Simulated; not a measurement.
# CH6BNSi: atomisation energy

The task is an atomisation energy, for CH6BNSi. SMILES: B[SiH2]C=N.

Program: an electronic-structure code, driven from Python. Level of theory: MP2/def2-SVP. These are calculated values, not measurements.

## (1) Starting point

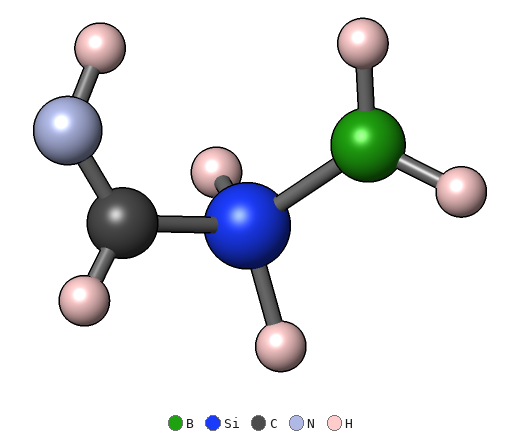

The structure that the script starts from, seen from a chosen angle (boron green, silicon blue, carbon dark grey, nitrogen light blue, hydrogen pink).

The script holds or builds the structure itself.

## (2) Script

The input, run_tae.py:

```python
"""Atomisation energy of CH6BNSi at the given geometry."""

from collections import Counter
import logging
import sys

import dft as az

logging.basicConfig(stream=sys.stdout, format="%(name)s: %(message)s")
log = logging.getLogger("calc")
log.setLevel(logging.INFO)


def energy(molecule, charge=0, unpaired=0):
    calc = molecule.calculation().basis(gaussian="def2-SVP").correlation("MP2")
    if charge:
        calc = calc.charge(charge)
    if unpaired:
        calc = calc.spin("collinear", total=unpaired)
    report = calc.run().report
    if report["published_state_doubts"]:
        print("  doubts:", report["published_state_doubts"])
    return report["free_energy_ev"]

molecule = (
    az.Crystal.molecule()
    .atom("B", (-1.1103, 1.0733, -0.5672))
    .atom("Si", (-0.3399, -0.6382, -0.4727))
    .atom("C", (1.2892, -0.4937, 0.3208))
    .atom("N", (1.5162, -0.0605, 1.5364))
    .atom("H", (-1.4345, 1.5695, -1.6489))
    .atom("H", (-1.3703, 1.7469, 0.4069))
    .atom("H", (-0.1482, -1.1773, -1.8242))
    .atom("H", (-1.153, -1.5154, 0.3122))
    .atom("H", (2.2104, -0.7632, -0.1819))
    .atom("H", (0.6235, 0.2073, 2.1216))
)

# unpaired electrons of the ground-state atoms
unpaired = {"B": 1, "Si": 2, "C": 2, "N": 3, "H": 1}
counts = Counter(site.symbol for site in molecule.cartesian_sites)
atom_energy = {s: energy(az.Crystal.molecule().atom(s, (0, 0, 0)), 0, unpaired[s]) for s in counts}
whole = energy(molecule, 0, 0)
for s, e in atom_energy.items():
    log.info(f"{s:2s} x{counts[s]}  {e:14.5f} eV")
log.info(f"CH6BNSi: {whole:.5f} eV")
split = sum(counts[s] * e for s, e in atom_energy.items()) - whole
log.info(f"atomisation energy (no zero-point term): {96.485332 * split:.1f} kJ/mol, {split / sum(counts.values()):.3f} eV an atom")
```

## (3) The calls as engine input

The engine receives this input (first run):

```yaml
crystal:
  periodic: [false, false, false]
  atoms:
    - { symbol: B, position_ang: [0.0, 0.0, 0.0] }
basis:
  gaussian:
    orbitals: def2-SVP
magnetization:
  spin_polarized: true
  initial_magnetization: 1.0
correlation:
  method: mp2
```

## (4) Launch

Started as:

```sh
$ python run_tae.py
```

The log of the run:

```text
calc: B  x1      -667.67019 eV
calc: Si x1     -7858.55633 eV
calc: C  x1     -1025.74186 eV
calc: N  x1     -1480.46595 eV
calc: H  x6       -13.58606 eV
calc: CH6BNSi: -11146.59783 eV
calc: atomisation energy (no zero-point term): 3150.0 kJ/mol, 3.265 eV an atom
```

It took 1.9 s on 1 thread of Arm Neoverse V1, shared host; peak memory 0.21 GiB.

## (5) What changed from run to run

The engine's inputs for some of the other runs:

Run 2, against run 1:

```diff
@@ -4 +4 @@
-    - { symbol: B, position_ang: [0.0, 0.0, 0.0] }
+    - { symbol: Si, position_ang: [0.0, 0.0, 0.0] }
@@ -10 +10 @@
-  initial_magnetization: 1.0
+  initial_magnetization: 2.0
```

Run 3, against run 1:

```diff
@@ -4 +4 @@
-    - { symbol: B, position_ang: [0.0, 0.0, 0.0] }
+    - { symbol: C, position_ang: [0.0, 0.0, 0.0] }
@@ -10 +10 @@
-  initial_magnetization: 1.0
+  initial_magnetization: 2.0
```

Run 5, against run 1:

```diff
@@ -4 +4 @@
-    - { symbol: B, position_ang: [0.0, 0.0, 0.0] }
+    - { symbol: H, position_ang: [0.0, 0.0, 0.0] }
```

## (6) Run by run

The 6 runs, in the order started:

```csv
run,system,unpaired or total moment,energy (eV),<S²>,iterations in all,CPU time (s)
1,B,1,-667.6702,0.76,42,0.05
2,Si,2,-7858.5563,2.01,36,0.06
3,C,2,-1025.7419,2.01,30,0.04
4,N,3,-1480.4659,3.76,11,0.02
5,H,1,-13.5861,0.75,8,0.01
6,CH6BNSi,not set,-11146.5978,0.00,16,1.2
```

Totals carry meaning only in balanced differences at one level of theory.

## (7) What came out

| quantity | value |
| --- | --- |
| atomisation energy, no zero point | 3150.0 kJ/mol |
| runs compared | 6 |

**Reading.** Zero-point motion and spin-orbit terms of the atoms are left out, and both would lower it. 3150.0 kJ/mol from the electronic energies, without the zero-point term. The geometry is a force-field or estimated start, not a minimum of this method, and the basis set is short of its limit. All parts are taken at fixed geometry, without zero-point energy. In double-zeta sets correlated atomisation energies come out some 10 to 15 % low.
